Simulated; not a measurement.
**Generalised stacking fault on (112) of a Nb-Li solid solution (54 atoms): cheaper and dearer calculations compared**

Aim: see how far forces, energy and pressure of generalised stacking fault on (112) of a Nb-Li solid solution (54 atoms) move when the settings change, and what each change costs. A setting counts as converged where the r.m.s. difference of forces stays under 1 % of the r.m.s. force.

Method: Kohn-Sham DFT, PBE, PAW (set soft_2), plane waves.

**1. Starting point**

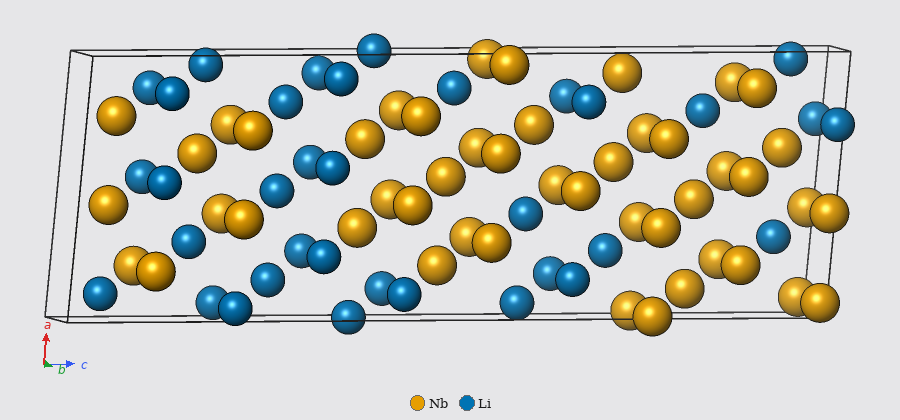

The cell as given, from the side, with the c axis across the page (niobium orange, lithium blue). Some periodic images of atoms are drawn too.

The cell holds 54 atoms: 30 Nb and 24 Li. Cell: a = 8.820 Å, b = 4.801 Å, c = 25.266 Å, α = 90.0°, β = 84.4°, γ = 90.0°. It derives from Nb and Li. Bcc Nb lattice (a = 3.3949 Å, the value set for the mixture), cell with z along [112], 3 x 1 x 3 periods; the third cell vector is tilted by 0.833 of 1/2<111> (its sense, twinning or antitwinning, isn't checked) and lengthened by 0.2 Å, so the cell holds one fault; displaced by a Gaussian of 0.01 Å; 24 of 54 Nb sites given to Li at random (lattice constant by Vegard's rule between Nb and Li).

Before any run, some limits are plain. The cell is under 6 Å thick along one periodic direction, so every atom has periodic images of itself close by, which move with it. The host structure and its lattice constant were typed by rule, without a check against the phase diagram.

**2. Plane-wave single point**

This run is the reference for what follows, at a cutoff of 420 eV.

File input.yaml:

```yaml
crystal:
  lattice:
    - [8.82021, 0.0, 0.0]
    - [0.0, 4.80111, 0.0]
    - [2.45008, 0.0, 25.14732]
  atoms:
    - { symbol: Nb, position: [0.39265, 0.99947, 0.99218] }
    - { symbol: Nb, position: [0.05675, 0.00111, 0.99115] }
    - { symbol: Li, position: [0.7256, 0.00176, 0.9917] }
    - { symbol: Nb, position: [0.7638, 0.49721, 0.05379] }
    - { symbol: Nb, position: [0.42992, 0.50134, 0.05439] }
    - { symbol: Li, position: [0.09664, 0.50079, 0.05474] }
    - { symbol: Li, position: [0.85772, 0.00146, 0.10948] }
    - { symbol: Li, position: [0.52366, 0.00013, 0.11046] }
    - { symbol: Nb, position: [0.19008, 0.99986, 0.11033] }
    - { symbol: Nb, position: [0.62147, 0.49904, 0.16508] }
    - { symbol: Li, position: [0.28999, 0.5014, 0.16508] }
    - { symbol: Li, position: [0.95385, 0.49827, 0.1651] }
    - { symbol: Nb, position: [0.71718, 0.99869, 0.22063] }
    - { symbol: Nb, position: [0.38363, 0.00201, 0.21994] }
    - { symbol: Li, position: [0.04907, 0.99825, 0.21994] }
    - { symbol: Li, position: [0.81277, 0.50004, 0.27551] }
    - { symbol: Li, position: [0.47877, 0.49971, 0.27512] }
    - { symbol: Li, position: [0.14458, 0.50076, 0.27439] }
    - { symbol: Li, position: [0.57461, 0.00071, 0.33064] }
    - { symbol: Li, position: [0.24153, 0.00508, 0.33017] }
    - { symbol: Li, position: [0.90902, 0.99838, 0.3307] }
    - { symbol: Nb, position: [0.67124, 0.50104, 0.38487] }
    - { symbol: Nb, position: [0.33818, 0.49757, 0.3858] }
    - { symbol: Li, position: [0.00249, 0.49898, 0.38556] }
    - { symbol: Nb, position: [0.76696, 0.00098, 0.44071] }
    - { symbol: Nb, position: [0.43271, 0.00081, 0.44102] }
    - { symbol: Li, position: [0.09832, 0.00361, 0.44099] }
    - { symbol: Nb, position: [0.52795, 0.501, 0.49625] }
    - { symbol: Nb, position: [0.19519, 0.4988, 0.49601] }
    - { symbol: Li, position: [0.86095, 0.50142, 0.49596] }
    - { symbol: Nb, position: [0.62486, 0.99869, 0.55094] }
    - { symbol: Nb, position: [0.29016, 0.00473, 0.54988] }
    - { symbol: Nb, position: [0.9579, 0.00037, 0.55086] }
    - { symbol: Nb, position: [0.72073, 0.50211, 0.60604] }
    - { symbol: Li, position: [0.38644, 0.50218, 0.6064] }
    - { symbol: Li, position: [0.05291, 0.50218, 0.60614] }
    - { symbol: Nb, position: [0.48224, 0.99371, 0.6612] }
    - { symbol: Li, position: [0.15028, 0.99922, 0.66148] }
    - { symbol: Li, position: [0.81657, 0.00199, 0.66046] }
    - { symbol: Nb, position: [0.57913, 0.49864, 0.71581] }
    - { symbol: Li, position: [0.24741, 0.50163, 0.71604] }
    - { symbol: Nb, position: [0.91332, 0.50192, 0.71598] }
    - { symbol: Nb, position: [0.67565, 0.99908, 0.77107] }
    - { symbol: Nb, position: [0.34197, 0.99828, 0.77183] }
    - { symbol: Nb, position: [0.00939, 0.00102, 0.77176] }
    - { symbol: Nb, position: [0.43773, 0.50165, 0.82658] }
    - { symbol: Nb, position: [0.10189, 0.50277, 0.82574] }
    - { symbol: Li, position: [0.76995, 0.50352, 0.82697] }
    - { symbol: Nb, position: [0.53149, 0.00143, 0.88108] }
    - { symbol: Nb, position: [0.20026, 0.00151, 0.88147] }
    - { symbol: Nb, position: [0.86435, 0.00062, 0.88076] }
    - { symbol: Nb, position: [0.6287, 0.49809, 0.93645] }
    - { symbol: Li, position: [0.29449, 0.50147, 0.93643] }
    - { symbol: Li, position: [0.96203, 0.50072, 0.93671] }
kpoints:
  mp_grid: { grid: [2, 4, 1] }
hamiltonian:
  xc: pbe
scf:
  occupations: { method: fermi_dirac, width: 0.1 }
output:
  forces: true
  stress: true
  populations: true
  dos:
    method: { smearing: { sigma: 0.08 } }
    de: 0.1
    projected: { site_lists: { Li: [Li], Nb: [Nb] } }
  eigenvalues: true
  bader: true
  write_density: true
  write_potential: true
  volumetric_format: npy
```

Started as:

```
> dft run input.yaml --threads 4 --pin off --max-ram 8192MiB --backend cpu --events-out ev --progress --plain --runs-dir out
```

Numbers of over 12 decimals in the logs are rounded to 6 here.

What it wrote:

```text
Engine: dft, x86_64-unknown-linux-gnu
Pseudopotentials: kind: paw
Pseudopotential: Nb, paw, valence charge 13, recommended cutoff 420 eV (normal), Nb.paw
Pseudopotential: Li, paw, valence charge 3, recommended cutoff 420 eV (normal), Li.paw
[... 5 lines on functional and potentials left out ...]
Crystal: 54 atoms, lattice volume = 1064.908 Å³
Basis set: ecut = 420 eV, 20741 PW (Γ), exchange–correlation on 120×72×360 points (8 copies of the dense FFT grid, shifted against one another)
Bands: 285, of which v1, the nominal top of the filled ones, is band 231 counted from 1 (230 counted from 0)
Symmetry: 1 space group operations
Space group: P1 (ITA 1), of the structure as read, at distance tolerance 1.0e-4 Å
k-points: 6 of 8 (time reversal used)
[... 5 lines on functional and potentials left out ...]
Initial density: superposition of atomic densities (neutral atoms: chi_scale 0, normalization atom), corrected by the library's trained network
Initial wavefunctions: pseudopotential atomic-orbital guess
Functional: x = pbe(κ = 0.804, μ = 0.219515), c = pbe(β = 0.066725)
SCF iter   1: F=—  HF=-141453.402367 eV  |F-HF|=—  |Δ(HF+E_count)|=         —  Δρ=1.02e-2  dr2=4.57e1  ethr=1.77e-3  ⟨swp⟩=9.7  Hψ=7637  notcnv=0
preconditioner: auto → Kerker (q_TF=auto, 2.374 Å⁻¹)  [metal: Δε(μ)=0.012 eV  Ē_g=2.491 eV  σ=0.100 eV  W_gap=0.03  n_scr=236 (ndim 8)  ℏωp=15.0 eV  f_vac=0.000  D(μ)=64.94/eV (n_scr^D=674)]
SCF iter   2: F=—  HF=-141453.158113 eV  |F-HF|=—  |Δ(HF+E_count)|=   2.44e-1  Δρ=4.19e-3  dr2=7.15e0  ethr=1.77e-3  ⟨swp⟩=1.2  Hψ=1969  notcnv=0
SCF iter   3: F=—  HF=-141453.098355 eV  |F-HF|=—  |Δ(HF+E_count)|=   5.98e-2  Δρ=1.03e-3  dr2=2.89e-2  ethr=1.55e-3  ⟨swp⟩=1.0  Hψ=1710  notcnv=0
SCF iter   4: F=—  HF=-141453.097508 eV  |F-HF|=—  |Δ(HF+E_count)|=   8.48e-4  Δρ=2.87e-4  dr2=4.83e-3  ethr=6.27e-6  ⟨swp⟩=2.0  Hψ=2143  notcnv=0
SCF iter   5: F=—  HF=-141453.097303 eV  |F-HF|=—  |Δ(HF+E_count)|=   2.05e-4  Δρ=9.12e-5  dr2=2.97e-4  ethr=1.05e-6  ⟨swp⟩=1.0  Hψ=1710  notcnv=0
SCF iter   6: F=—  HF=-141453.097284 eV  |F-HF|=—  |Δ(HF+E_count)|=   1.88e-5  Δρ=3.10e-5  dr2=3.46e-5  ethr=6.44e-8  ⟨swp⟩=2.0  Hψ=2282  notcnv=0
SCF iter   7: F=—  HF=-141453.097164 eV  |F-HF|=—  |Δ(HF+E_count)|=   1.20e-4  Δρ=1.17e-5  dr2=4.20e-6  ethr=7.50e-9  ⟨swp⟩=2.2  Hψ=2963  notcnv=0
SCF iter   8: F=—  HF=-141453.097164 eV  |F-HF|=—  |Δ(HF+E_count)|=   2.92e-7  Δρ=3.37e-6  dr2=4.42e-7  ethr=9.09e-10  ⟨swp⟩=2.0  Hψ=2245  notcnv=0
SCF iter   9: F=-141453.097164 eV  HF=-141453.097164 eV  |F-HF|=3.94e-8  |Δ(HF+E_count)|=   2.65e-8  Δρ=1.08e-6  dr2=5.10e-8  ethr=2.16e-11  ⟨swp⟩=13.7  Hψ=10363  notcnv=0
SCF 1 converged in 9 iterations: F = -141453.097164 eV  dr2 = 5.10e-8
  greatest PAW one-centre occupation: 1.000 electrons in one spin orbital (limit 2), on the Li atom at site 47 (counted from 0), in its partial waves of l = 0
SCF converged after 9 iterations
Free energy (F): -141453.097164 eV
Harris-Foulkes:  -141453.097164 eV  (|F-HF|=3.94e-8)
Internal energy: -141450.966157 eV  (E = F + TS)
E sigma→0 (E₀):  -141452.031660 eV
Entropy (-TS):   -2.131007 eV (-39.463 meV/atom)
Fermi energy:    9.209168 eV
--- Per-component energies (eV) ---
  E_band       = -6988.425986
  E_kinetic    = 12197.911583
  E_local      = -53426.215634  (includes V_loc(G=0)·N_el)
  E_nonlocal   = 2819.981473
  E_hartree    = 20776.199274
  E_xc         = -5439.016212
  E_vxc        = -6606.389680  (∫ρ·V_xc dr)
  E_paw        = -92704.262510  (= ΣΔE_a)
  E_vpaw       = -3526.092989  (= ΣTr[D̂ρ^β])
  E_aug_tail   = 0.000575  (compensation charges beyond the density's cutoff)
  E_ewald      = -25675.564707
  E_smearing   = -2.131007  (= −TS)
  E_closure    = 0.000000  (closes the sum)
  Σ components = -141453.097164   (vs F -141453.097164, Δ=0.00e0)
--- Forces (eV/Å), atoms counted from 1 ---
  atom   1  Nb    -0.50295691     0.03851013     0.30889091
  atom   2  Nb     0.54606149    -0.00798564     0.27617876
  atom   3  Li    -0.19835059    -0.06576040     0.09757562
  atom   4  Nb    -1.01980142     0.08332616    -0.23453736
  atom   5  Nb     0.71030871    -0.03801928    -0.31810054
  atom   6  Li     0.12503634    -0.00392926    -0.09056575
  atom   7  Li    -0.12836881    -0.04082236     0.01104802
  atom   8  Li     0.34765553     0.00158765    -0.25917396
  atom   9  Nb     1.36616297     0.01867189    -1.38333054
  atom  10  Nb    -0.31547918    -0.01052962     0.10873727
  atom  11  Li    -0.24844514    -0.00450153     0.10250179
  atom  12  Li     0.02238705     0.00999893    -0.14864267
  atom  13  Nb    -2.05307090     0.01616663    -1.07940726
  atom  14  Nb     1.73995893    -0.01377358    -1.21740581
[...]
atom  53  Li    -0.20581439    -0.01263263     0.29511466
  atom  54  Li     0.12527460     0.00228191     0.13459665
  max |Σ_I F_I| component: 9.12e-5 eV/Å
--- Stress (GPa, compression-positive) ---
      -11.152906       0.032540       0.262554
        0.032540      -9.237127       0.037323
        0.262554       0.037323     -10.385582
  P = ⅓ Tr σ = -10.2585 GPa (-102.585 kbar)
--- Band table (eV; the first three rows and the last of 6) ---
  k-point 0: bands = ["-45.9392", "-45.8194", "-45.7751", "-45.7664", [... 269 levels ...], "10.9540", "10.9867", "11.0162", "11.1314", "11.1611", "11.1955", "11.2287", "11.2806", "11.3293", "11.3632", "11.4120", "11.5253"]
[...]
--- Löwdin populations: 54 sites ---
  site symbol       q [e]
     0     Nb     13.0527
     1     Nb     13.2275
     2     Li      2.6103
[...]
53     Li      2.6284
  spilling = 0.008376 (of n_electrons = 462.000000)
--- Bader charges: 54 sites ---
  site symbol  charge [e]  shift [e]
     0     Nb     -0.2668     0.0003
     1     Nb     -0.8951     0.0009
     2     Li      0.8077     0.0010
[...]
53     Li      0.8084     0.0007
  estimated error of the sums over rays = 7.7e-4 e
```

Elapsed: 3.9 min, on 4 threads of Intel Xeon Platinum 8259CL at 2.50GHz (Skylake/Cascade Lake), shared host; peak memory 4.6 GiB; 15 min of CPU time.

Read from the output:

```yaml
free_energy: -141453.0972 eV
free_energy_per_atom: -2619.5018 eV/atom
scf_cycles: 9
pressure: -10.26 GPa
r_m_s_force_component: 0.4759 eV/Å
longest_force: 2.407 eV/Å
fermi_energy: 9.209 eV
levels_partly_filled_by_over_2_per_cent: 145
spilling_of_the_projection: 0.008376
```

The r.m.s. force component of 0.48 eV/Å and the pressure of -10 GPa set the scale for the differences below.

**3. Cutoff 250 eV**

A lower cutoff means fewer plane waves; the question is what that does to the forces. It goes from 420 to 250 eV.

input.yaml, the sections that differ from step 2:

```yaml
output:
  forces: true
  stress: true
  populations: intrinsic
  dos:
    method: { smearing: { sigma: 0.1 } }
    de: 0.1
    projected: { site_lists: { Li: [Li], Nb: [Nb] } }
  eigenvalues: true
basis:
  ecutwfc: "250 eV"
# crystal, kpoints, hamiltonian, scf: as in step 2
```

What it wrote:

```text
Warning: basis.ecutwfc = 250 eV is below the records' recommended 420 eV, and the density's cutoff is lower with it unless basis.ecutrho_ratio is high enough to keep the records' density cutoff: compare with a run at a higher cutoff
[...]
Crystal: 54 atoms, lattice volume = 1064.908 Å³
Basis set: ecut = 250 eV, 9551 PW (Γ), exchange–correlation on 96×50×270 points (8 copies of the dense FFT grid, shifted against one another)
Bands: 285, of which v1, the nominal top of the filled ones, is band 231 counted from 1 (230 counted from 0)
Symmetry: 1 space group operations
[...]
k-points: 6 of 8 (time reversal used)
[...]
SCF iter   1: F=—  HF=-141442.935209 eV  |F-HF|=—  |Δ(HF+E_count)|=         —  Δρ=1.40e-2  dr2=4.40e1  ethr=1.77e-3  ⟨swp⟩=10.0  Hψ=8751  notcnv=0
[...]
SCF iter   9: F=-141442.559017 eV  HF=-141442.559017 eV  |F-HF|=4.54e-8  |Δ(HF+E_count)|=   4.60e-8  Δρ=1.26e-6  dr2=6.15e-8  ethr=2.16e-11  ⟨swp⟩=10.2  Hψ=5844  notcnv=0
SCF 1 converged in 9 iterations: F = -141442.559017 eV  dr2 = 6.15e-8
[...]
SCF converged after 9 iterations
Free energy (F): -141442.559017 eV
[...]
Internal energy: -141440.429932 eV  (E = F + TS)
E sigma→0 (E₀):  -141441.494475 eV
Entropy (-TS):   -2.129085 eV (-39.428 meV/atom)
Fermi energy:    9.219928 eV
[...]
--- Forces (eV/Å), atoms counted from 1 ---
  atom   1  Nb    -0.52886380     0.04058101     0.32438481
  atom   2  Nb     0.57909631    -0.00801492     0.26161023
  atom   3  Li    -0.19613456    -0.06604552     0.09945402
  atom   4  Nb    -1.04130740     0.08402113    -0.19399386
  atom   5  Nb     0.74443784    -0.04037103    -0.36702635
  atom   6  Li     0.12741567    -0.00388109    -0.09220916
  atom   7  Li    -0.12346696    -0.04101812     0.01230693
  atom   8  Li     0.33753040     0.00132550    -0.25161531
  atom   9  Nb     1.32779680     0.01885378    -1.34536340
  atom  10  Nb    -0.24362183    -0.01119819     0.11500825
  atom  11  Li    -0.24303293    -0.00455084     0.09903823
  atom  12  Li     0.01924999     0.01003419    -0.14701587
  atom  13  Nb    -2.12135267     0.01597879    -1.10736676
  atom  14  Nb     1.76908449    -0.01218955    -1.17665851
[...]
atom  53  Li    -0.20277450    -0.01250644     0.29089671
  atom  54  Li     0.11809424     0.00241993     0.13001207
  max |Σ_I F_I| component: 1.28e-4 eV/Å
--- Stress (GPa, compression-positive) ---
      -11.369967       0.029176       0.244291
        0.029176      -9.456143       0.033167
        0.244291       0.033167     -10.486219
  P = ⅓ Tr σ = -10.4374 GPa (-104.374 kbar)
--- Band table (eV; the first three rows and the last of 6) ---
[...]
--- intrinsic populations: 54 sites ---
  site symbol       q [e]
     0     Nb     13.1429
     1     Nb     13.3719
     2     Li      2.6229
[...]
53     Li      2.6436
  spilling = 0.000000 (of n_electrons = 462.000000)
```

Run time: 31 s. Hardware: 4 threads; peak memory 2.5 GiB.

The program notes that the cutoff lies under the one recommended for these potentials.

Forces differ from the reference by 20 meV/Å r.m.s., 4.1 % of their size, over a tolerance of 1 %; the energy by +195 meV/atom and the pressure by -0.18 GPa. The setting is coarser than the default on purpose.

(Part 1 of 3 ends here.)

[Logs are printed without paths, hosts, clocks, repeated set-up lines and the standing remarks that a program may print on its own settings, such as how far it seeks lower states.]

[Hosts, paths, dates, database ids (printed as entryN), source tags and the programs' standing remarks are cut or masked in the printed files.]
